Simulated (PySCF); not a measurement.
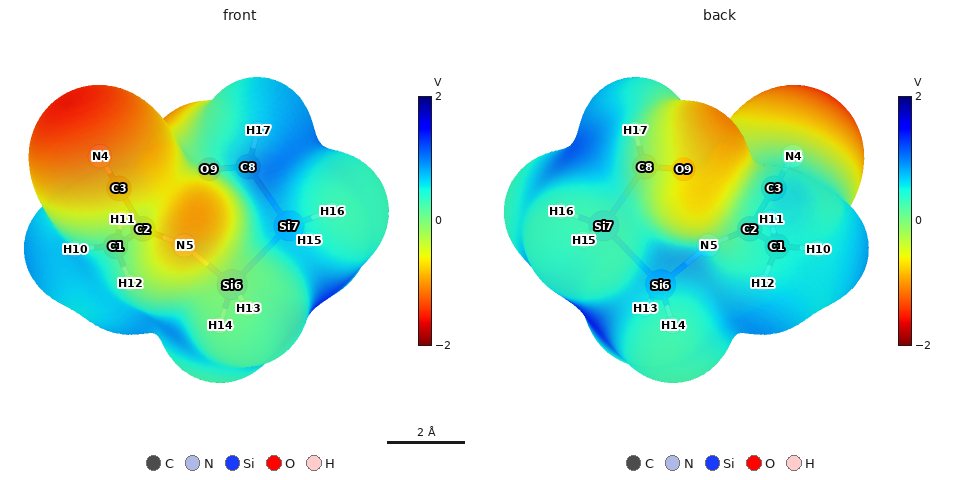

The picture shows: C4H8N2OSi2 (SMILES C/C(C#N)=N\[SiH2][SiH2]C=O). The molecular electrostatic potential painted on the density surface at 0.001 e/bohr³, seen from the front and from behind; red is negative and blue positive.

Geometry: GFN2-xTB.

All numbers below come from PBE0/pcSseg-1, SCF density, gas phase, non-relativistic in PySCF 2.14.0.

The calculation's input:

```
{"job": {"kind": "nmr", "xc": "PBE0", "basis": "pcSseg-1"}, "charge": 0, "multiplicity": 1}
C     -2.171766    -0.021531    -0.633750
C     -1.325457     0.623266     0.417139
C     -1.577044     2.014510     0.626307
N     -1.782004     3.127032     0.807901
N     -0.426689     0.087817     1.121443
Si     0.429828    -1.385680     1.149590
Si     2.332986    -0.797086    -0.051351
C      1.799672     0.780739    -0.995605
O      0.803048     0.786763    -1.680231
H     -3.207956     0.311733    -0.563167
H     -1.786382     0.272547    -1.611784
H     -2.115754    -1.104242    -0.544918
H      0.637981    -1.579272     2.582703
H     -0.223996    -2.587040     0.598110
H      2.702660    -1.769524    -1.082574
H      3.541063    -0.474680     0.712279
H      2.362810     1.726679    -0.862002
```

Command:

```sh
OMP_NUM_THREADS=1 python probes_run.py task.json out
```

### Which sites attract a positive test charge, and which a negative one?

A positive charge is drawn to the negative regions and a negative charge to the positive ones. The most negative region (about −1.6 V) lies over N4, the most positive (about +1.3 V) over Si6 and Si7. N4 is a likely acceptor of a hydrogen bond.

Timing: the PBE0/pcSseg-1 NMR shielding run behind this (17 atoms in its input) took 2.4 min on one thread of Intel Xeon at 2.5 GHz, with a peak memory of 0.91 GiB. The host was shared with other jobs, which can slow a run.
